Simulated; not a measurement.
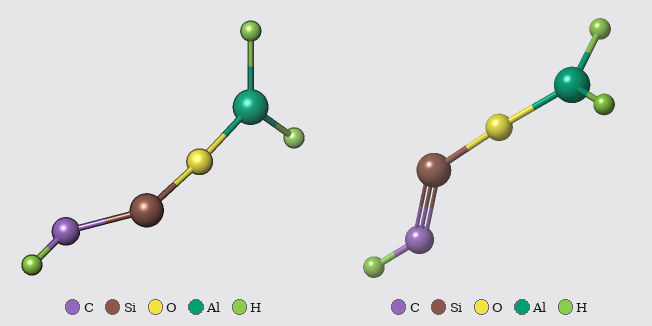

Two views of one molecule.

The computed structure is the end point of a PBE0-D4/def2-TZVP optimisation. No frequency run is at hand to confirm it as a minimum.

> What is the molecular formula?

CH₃AlOSi, 7 atoms: 1 carbon, 3 hydrogen, 1 aluminium, 1 oxygen and 1 silicon.

> Name some functional groups or characteristic bonds that it holds.

Among them: Si–O bond.

More results for the same structure follow; atom numbers are the same in all pictures, views and colours differ.

**Geometry**

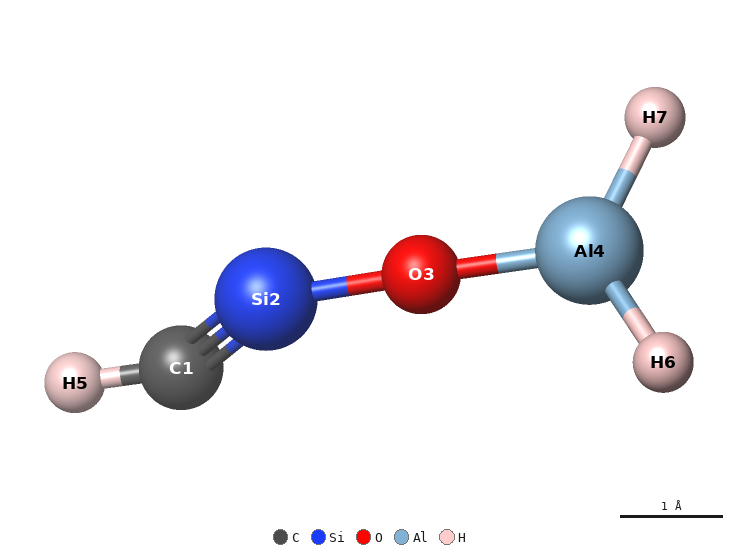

No frequency run is at hand to confirm it as a minimum.

Which atoms are bonded, and how long are the bonds?

| bond | length (Å) |
| --- | --- |
| C1–Si2 | 1.653 |
| C1–H5 | 1.083 |
| Si2–O3 | 1.600 |
| O3–Al4 | 1.701 |
| Al4–H6 | 1.574 |
| Al4–H7 | 1.574 |

**Electronic properties**

No frequency run is at hand to confirm it as a minimum. Method: RKS PBE0-D4/def2-TZVPP.

> Estimate the HOMO–LUMO gap.

3.33 eV.

> Estimate the HOMO energy (Kohn–Sham orbital).

−6.17 eV.

> Give the dispersion correction at this level.

−12.1 kJ/mol.

**Dipole moment**

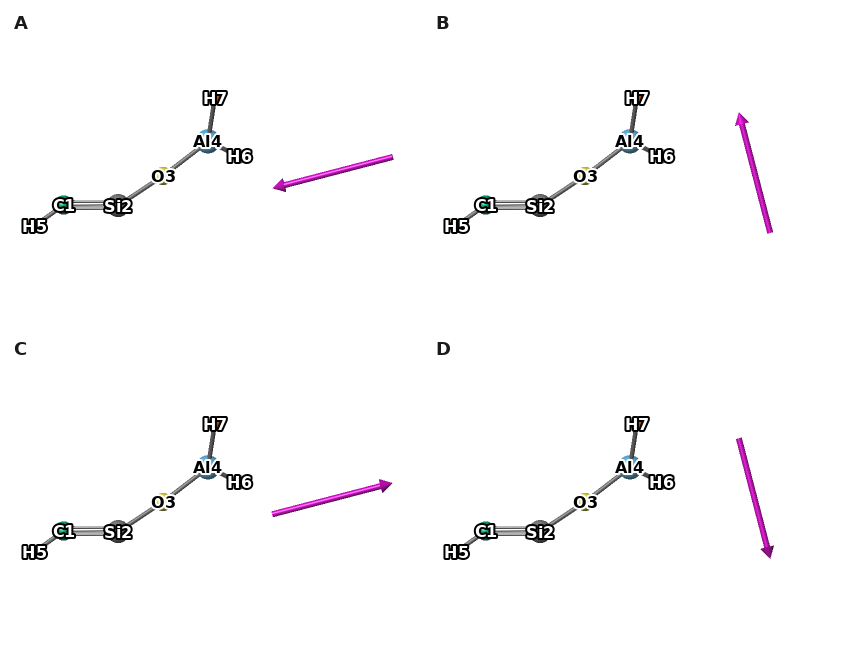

The same molecule four times, each with an arrow. No frequency run is at hand to confirm it as a minimum. Level of theory: RKS PBE0-D4/def2-TZVP.

> Which arrow points along the dipole moment, from the negative to the positive end?

C. The dipole moment is 2.91 D; it points from the side of H5 to the side of H6, H7 (the outermost atoms at the two ends).

**Charges**

The questions are on Mulliken charges. No frequency run is at hand to confirm it as a minimum. Properties computed with RKS PBE0-D4/def2-TZVP.

Give the Mulliken charges atom by atom.

```tsv
atom	value (e)
C1	−0.37
Si2	0.25
O3	−0.30
Al4	0.40
H5	0.16
H6	−0.08
H7	−0.08
```

Mulliken values depend strongly on the basis set and can even reverse the polarity of a bond.

Wall times with 7 atoms in the input: PBE0-D4/def2-TZVPP, 2.6 s; PBE0-D4/def2-TZVP relaxation, 2.2 min. They ran on 2 threads of Arm Neoverse V2. Launch command: `dft run in.yaml --threads 2 --pin off --events-out ev --progress --plain --max-ram 4352MiB`. Each time covers all that its run computed. The hosts were shared with other jobs. The program was a development build.
